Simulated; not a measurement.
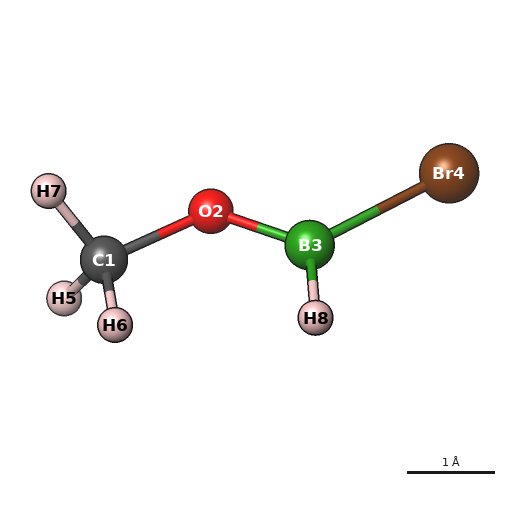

Atoms carry their numbers in the input. The geometry was computed by an optimisation with PBE0-D4/def2-TZVP. No frequency run is at hand to confirm it as a minimum.

> What is the geometry at B3?

B3 has 3 neighbours (O2 at 1.33, Br4 at 1.92, H8 at 1.19 Å); the arrangement is trigonal planar.

> How are the neighbours of atom 1 arranged?

C1 has 4 neighbours (O2 at 1.42, H5 at 1.09, H6 at 1.09, H7 at 1.09 Å); the arrangement is tetrahedral.

> Describe the coordination of atom 2.

O2 has 2 neighbours (C1 at 1.42, B3 at 1.33 Å); the arrangement is bent.

> What is the dihedral angle C1–O2–B3–Br4?

180° in size, that is anti.

The PBE0-D4/def2-TZVP relaxation behind this (8 atoms in its input) took 26 s (wall time) on 4 threads (processor not recorded). The program was a development build.
